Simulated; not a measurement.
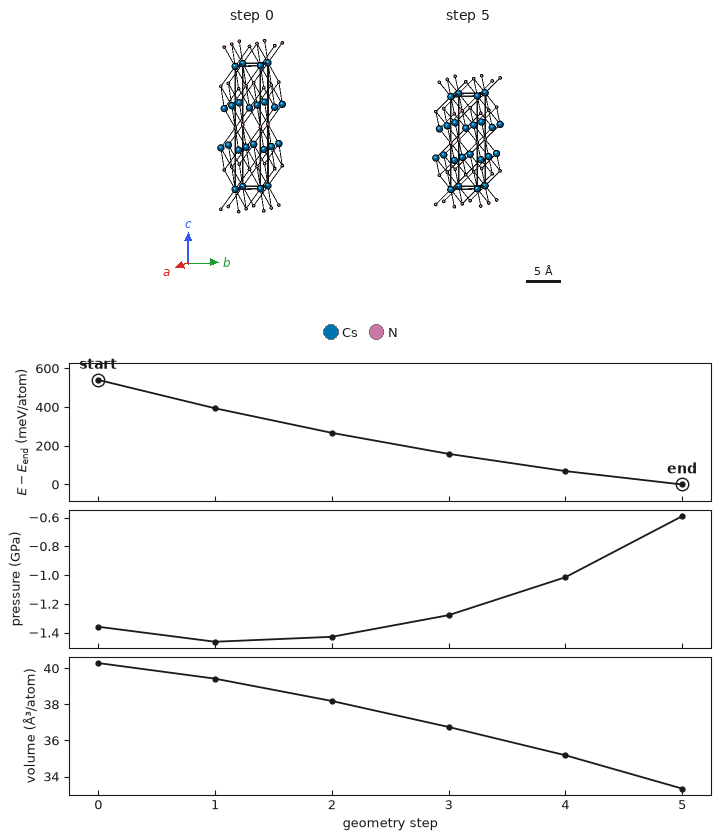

First and last geometry of a relaxation of crystalline CsN (built on the CuPt (L1_1)_166 type), with the history of the run. Style: ball-and-stick. Shown: the conventional cell (3 times the calculation's cell), slightly off an axis. Lengths and directions refer to the drawn axes.

Case: CuPt (L1_1) type (R-3m, No. 166).

All numbers below come from DFT PBE, scalar-relativistic, plane waves, PAW.

The input:
```yaml
crystal:
  lattice:
    - [1.9402272456, 1.1201907225, 6.1799830785]
    - [-1.9402272456, 1.1201907225, 6.1799830785]
    - [0.0, -2.240381445, 6.1799830785]
  atoms:
    - { symbol: Cs, position: [0.0, 0.0, 0.0] }
    - { symbol: "N", position: [0.5, 0.5, 0.5], spin: 2.21 }
basis:
  ecutwfc: 420
kpoints:
  mp_grid: { grid: [18, 18, 18] }
hamiltonian:
  xc: pbe
scf:
  occupations: { method: gaussian, width: 0.1 }
output:
  forces: true
  stress: true
  eigenvalues: true
  populations: true
magnetization:
  spin_polarized: true
relax:
  adjacent_minimum: "off"
  f_tol: 0.01
  max_steps: 80
  cell: { stress_tol: 0.05 }
```

Run as
```bash
dft run input.yaml --threads 1 --pin off --max-ram 2560MiB --backend cpu --events-out ev --progress --plain --runs-dir out
```

> Read the history and describe the run.

The run was cut off at its time limit before the relaxation converged, so the last structure is only a point on the way. No atom moves by more than 0.005 Å relative to the cell. The volume changes by −17.3 %, with a = b 3.880 → 4.061 Å (+4.7 %), c 18.540 → 14.001 Å (−24.5 %). Near-neighbour distances that change, for instance: Cs1–N2 3.817 → 3.308 Å. Among the angles between lasting bonds that change: Cs1–N2–Cs1 118.9° → 104.3°, N2–Cs1–N2 61.1° → 75.7°, Cs1–N2–Cs1 61.1° → 75.7°. The space group stays R-3m (No. 166). The energy falls by 541 meV per atom in 5 geometry steps. All forces vanish by symmetry, so only the cell relaxes. Pressure: −1.36 GPa at the start and −0.59 GPa at the end.

Cost: the PBE cell relaxation behind this (2 atoms in its input) was stopped at its time limit after 7.1 min of wall time on one thread of Intel Xeon Platinum 8488C (Sapphire Rapids), with a peak memory of 1.2 GiB. The host was shared with other jobs. The program was a development build.
